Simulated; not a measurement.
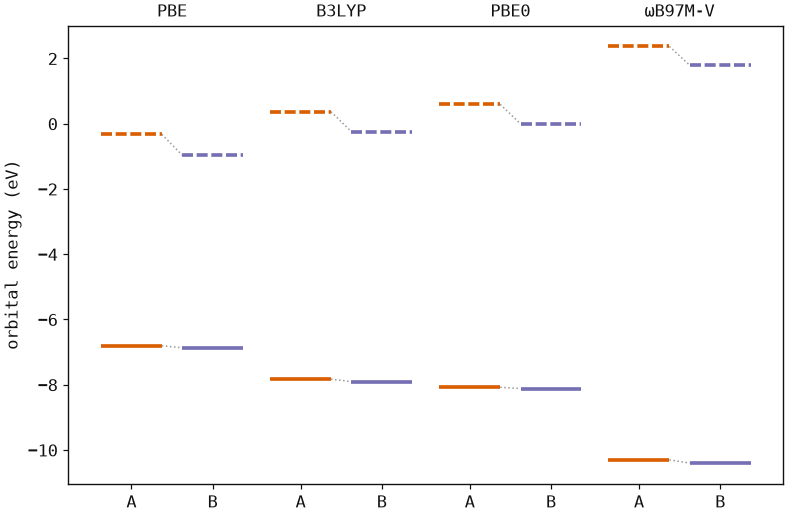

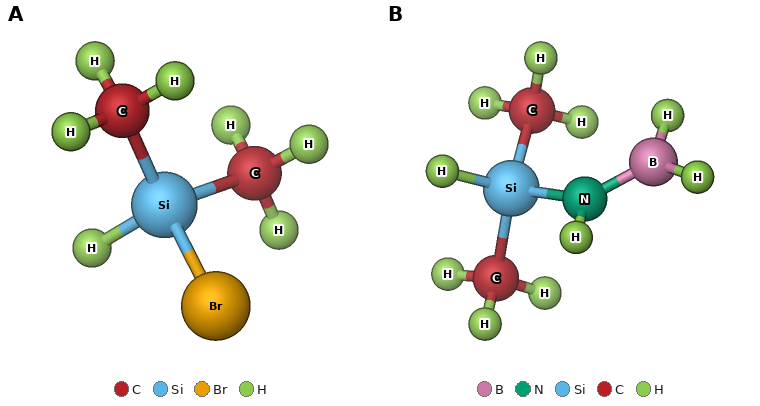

One change: A, C₂H₇BrSi (SMILES C[SiH](C)Br), becomes B, C₂H₁₀BNSi (SMILES BN[SiH](C)C). Br on Si is replaced by BNH₃ (bound through N). HOMO (solid) and LUMO (dashed) computed in def2-TZVPP at PBE0-D4/def2-TZVP geometries, both minima by their frequencies, gas phase. Empty levels above zero depend strongly on the basis.

What does the change do to HOMO and LUMO?

Answer. PBE: the HOMO falls by 0.06 eV, the LUMO falls by 0.64 eV, and the separation goes from 6.48 to 5.91 eV. B3LYP: the HOMO falls by 0.08 eV, the LUMO falls by 0.61 eV, and the separation goes from 8.20 to 7.67 eV. PBE0: the HOMO falls by 0.04 eV, the LUMO falls by 0.60 eV, and the separation goes from 8.67 to 8.11 eV. ωB97M-V: the HOMO falls by 0.10 eV, the LUMO falls by 0.58 eV, and the separation goes from 12.67 to 12.19 eV.

Do the functionals agree on the effect?

Answer. They agree on the direction for both levels; the HOMO shift lies between −0.10 and −0.04 eV and the LUMO shift between −0.64 and −0.58 eV, while the separations themselves differ by up to 6.3 eV between functionals.

Known limits of this run: one conformer of each flexible molecule.
